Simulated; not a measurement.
**Single-point calculation, with input and output: As**

System: As (2 atoms in the cell).
Method: DFT, PBE, plane waves, PAW, no spin polarisation.

The structure was made by a generator, so it may or may not be a known phase. Figures and captions count atoms from 1; the log counts them from 0 in places.

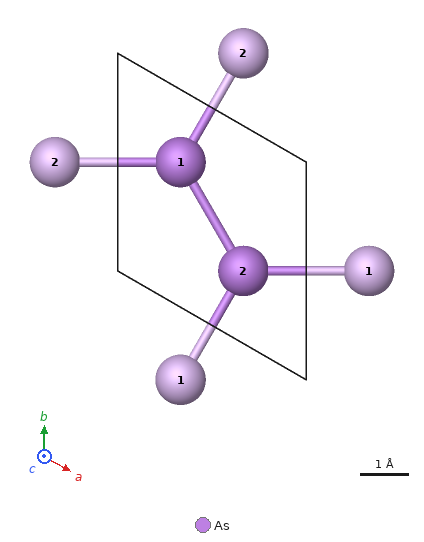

The input geometry (ball-and-stick view of the cell of the calculation, along the c axis; neighbours outside the cell are drawn fainter; atoms are numbered from 1 in the order of the input). An atom can appear more than once, as a periodic image.

**Input file**
```yaml
crystal:
  lattice:
    - [4.5671727636, 0.0, 0.0]
    - [-2.2835863818, 3.9552876368, 0.0]
    - [0.0, 0.0, 2.82936196]
  atoms:
    - { symbol: As, position: [0.3333333333, 0.6666666667, 0.5] }
    - { symbol: As, position: [0.6666666667, 0.3333333333, 0.5] }
basis:
  ecutwfc: 420
kpoints:
  mp_grid: { grid: [12, 12, 20] }
hamiltonian:
  xc: pbe
scf:
  occupations: { method: gaussian, width: 0.1 }
  mixing: { algorithm: msr1, beta: 0.05, ndim: 16 }
output:
  forces: true
  eigenvalues: true
  stress: true
```

Launched with:
```bash
dft run input.yaml --threads 1 --pin off --max-ram 2560MiB --backend cpu --events-out ev --progress --plain --runs-dir out
```

**Output**
```
Engine: dft, aarch64-unknown-linux-gnu
Pseudopotentials: kind: paw
Pseudopotential: As, paw, valence charge 15, recommended cutoff 420 eV (normal), As.paw
Functional definition: PBE
  parameter kappa = 0.804
  parameter beta = 0.06672455060314922
  exchange = pbe_x(kappa = kappa, mu = beta*pi^2/3)
  correlation = pbe_c(beta = beta)
Crystal: 2 atoms, lattice volume = 51.111 Å³
Basis set: ecut = 420 eV, 975 PW (Γ), exchange–correlation on 64×64×40 points (8 copies of the dense FFT grid, shifted against one another)
Bands: 19, of which v1, the nominal top of the filled ones, is band 15 counted from 1 (14 counted from 0)
Symmetry: 24 space group operations
Space group: P6/mmm (ITA 191), of the structure as read, at distance tolerance 3.7e-5 Å
k-points: 209 of 2880
Non-local potential: As, projectors of the file, l = 0: 2, l = 1: 2, l = 2: 3, l = 3: 1
PAW form: soft (Blöchl's): semilocal exchange-correlation on the pseudo side does not see the compensation charge
PAW one-centre angular grid: As, 590 points (default); XC on 64 Gauss nodes
Initial density: superposition of atomic densities (neutral atoms: chi_scale 0, normalization atom), corrected by the library's trained network
Initial wavefunctions: pseudopotential atomic-orbital guess
Functional: x = pbe(κ = 0.804, μ = 0.2195149727645171), c = pbe(β = 0.06672455060314922)
SCF iter   1: F=—  HF=-9711.830031 eV  |F-HF|=—  |Δ(HF+E_count)|=         —  Δρ=2.37e-3  dr2=6.37e-3  ethr=1.77e-3  ⟨swp⟩=5.3  Hψ=17787  notcnv=0
preconditioner: auto → LDOS  [metal: Δε(μ)=0.007 eV  Ē_g=9.682 eV  σ=0.100 eV  W_gap=0.04  n_scr=8 (ndim 16)  ℏωp=16.4 eV  f_vac=0.121  D(μ)=1.13/eV (n_scr^D=6)  β=0.05 kept]
SCF iter   2: F=—  HF=-9711.829745 eV  |F-HF|=—  |Δ(HF+E_count)|=   2.86e-4  Δρ=2.30e-3  dr2=5.83e-3  ethr=2.12e-5  ⟨swp⟩=1.2  Hψ=5746  notcnv=0
SCF iter   3: F=—  HF=-9711.830177 eV  |F-HF|=—  |Δ(HF+E_count)|=   4.32e-4  Δρ=1.30e-3  dr2=1.65e-3  ethr=1.94e-5  ⟨swp⟩=2.3  Hψ=7010  notcnv=0
SCF iter   4: F=—  HF=-9711.830029 eV  |F-HF|=—  |Δ(HF+E_count)|=   1.48e-4  Δρ=1.31e-3  dr2=4.74e-4  ethr=5.49e-6  ⟨swp⟩=2.0  Hψ=4919  notcnv=0
SCF iter   5: F=—  HF=-9711.829051 eV  |F-HF|=—  |Δ(HF+E_count)|=   9.78e-4  Δρ=2.16e-4  dr2=1.25e-5  ethr=1.58e-6  ⟨swp⟩=2.0  Hψ=7086  notcnv=0
SCF iter   6: F=—  HF=-9711.829069 eV  |F-HF|=—  |Δ(HF+E_count)|=   1.86e-5  Δρ=7.55e-5  dr2=1.51e-6  ethr=4.16e-8  ⟨swp⟩=2.4  Hψ=6024  notcnv=0  defer=1
SCF iter   7: F=-9711.829067 eV  HF=-9711.829067 eV  |F-HF|=1.92e-8  |Δ(HF+E_count)|=   1.73e-6  Δρ=3.87e-6  dr2=5.82e-9  ethr=3.33e-10  ⟨swp⟩=4.1  Hψ=19687  notcnv=0
SCF 1 converged in 7 iterations: F = -9711.829067 eV  dr2 = 5.82e-9
  greatest PAW one-centre occupation: 0.999 electrons in one spin orbital (limit 2), on the As atom at site 1 (counted from 0), in its partial waves of l = 2
```

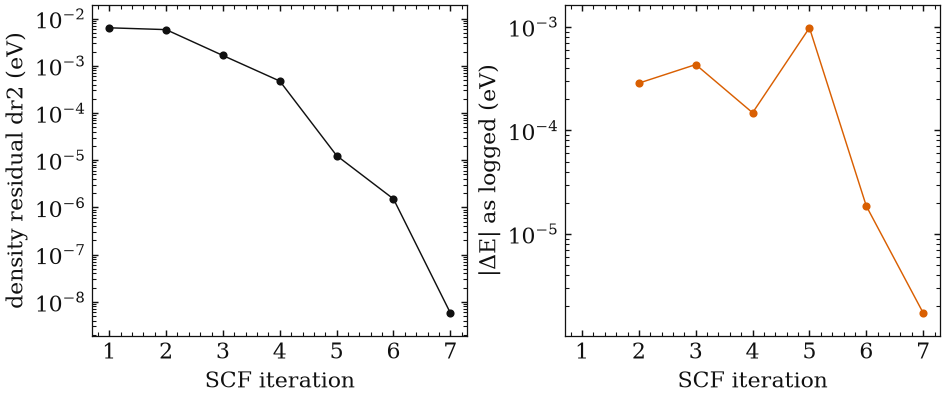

Convergence of the self-consistent field: density residual dr2 and size of the energy change against the SCF iteration. The residual falls at every step.

```
SCF converged after 7 iterations
Free energy (F): -9711.829067 eV
Harris-Foulkes:  -9711.829067 eV  (|F-HF|=1.92e-8)
Internal energy: -9711.823160 eV  (E = F + TS)
E sigma→0 (E₀):  -9711.826114 eV
Entropy (-TS):   -0.005908 eV (-2.954 meV/atom)
Fermi energy:    8.382350 eV
--- Per-component energies (eV) ---
  E_band       = -533.547464
  E_kinetic    = 203.540706
  E_local      = -3854.173160  (includes V_loc(G=0)·N_el)
  E_nonlocal   = -1341.844851
  E_hartree    = 2074.707603
  E_xc         = -157.746416
  E_vxc        = -157.384788  (∫ρ·V_xc dr)
  E_paw        = -3668.570068  (= ΣΔE_a)
  E_vpaw       = 466.897807  (= ΣTr[D̂ρ^β])
  E_aug_tail   = 0.000016  (compensation charges beyond the density's cutoff)
  E_ewald      = -2967.736990
  E_smearing   = -0.005908  (= −TS)
  E_closure    = -0.000000  (closes the sum)
  Σ components = -9711.829067   (vs F -9711.829067, Δ=0.00e0)
--- Forces (eV/Å), atoms counted from 1 ---
  atom   1  As     0.00000000     0.00000000     0.00000000
  atom   2  As    -0.00000000    -0.00000000     0.00000000
  max |Σ_I F_I| component: 9.25e-18 eV/Å
--- Stress (GPa, compression-positive) ---
       -0.015098      -0.000000       0.000000
        0.000000      -0.015098       0.000000
        0.000000       0.000000       0.018281
  P = ⅓ Tr σ = -0.0040 GPa (-0.040 kbar)
--- Band table (eV; the first three rows and the last of 209) ---
  k-point 0: bands = ["-27.8075", "-27.8075", "-27.8042", "-27.7676", "-27.7676", "-27.7599", "-27.7599", "-27.7561", "-27.7361", "-27.7361", "-5.8795", "-0.2878", "4.0905", "4.0905", "8.3918", "8.3918", "11.5968", "12.9682", "15.4755"]
  k-point 1: bands = ["-27.8074", "-27.8074", "-27.8028", "-27.7676", "-27.7676", "-27.7604", "-27.7604", "-27.7546", "-27.7365", "-27.7365", "-5.8397", "-0.2470", "4.1261", "4.1261", "8.4303", "8.4303", "11.0743", "13.0153", "15.1215"]
  k-point 2: bands = ["-27.8073", "-27.8073", "-27.7987", "-27.7675", "-27.7675", "-27.7618", "-27.7618", "-27.7503", "-27.7376", "-27.7376", "-5.7212", "-0.1251", "4.2316", "4.2316", "8.5450", "8.5450", "9.9215", "13.1528", "14.2319"]
  k-point 208: bands = ["-27.8334", "-27.7957", "-27.7957", "-27.7830", "-27.7662", "-27.7662", "-27.7493", "-27.7375", "-27.7102", "-27.7102", "-1.3894", "-1.3894", "3.9671", "3.9671", "4.6110", "10.2962", "10.2962", "11.3752", "15.3841"]
```

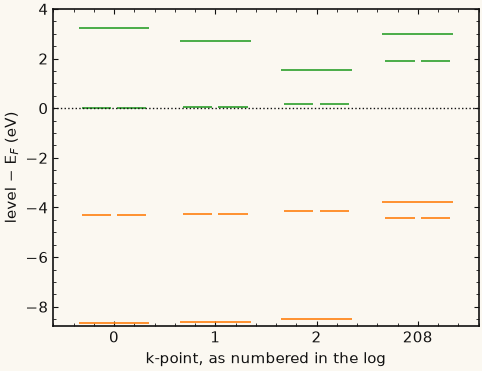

Kohn–Sham levels near the Fermi level (dotted) at the few k-points that the log prints; levels within 0.02 eV of each other stand side by side. The system is metallic on the full mesh.

**Results in brief**

- outcome: converged
- space group (tolerance 0.01 Å): P6/mmm (191)
- electrons treated: 30
- free energy: −9711.8291 eV
- Fermi energy: 8.382 eV
- gap on the k-point mesh: none (metallic)
- pressure: 0.00 GPa
- largest force (length of the vector): under 0.001 eV/Å
- hardware: 1 thread of Arm Neoverse N1, 90 GiB of memory available, shared host
- wall time: 18 s
- peak memory: 0.42 GiB

**Notes**

Settings chosen away from the usual ones: scf.mixing.algorithm set to msr1; scf.mixing.beta set to 0.05; scf.mixing.ndim set to 16.
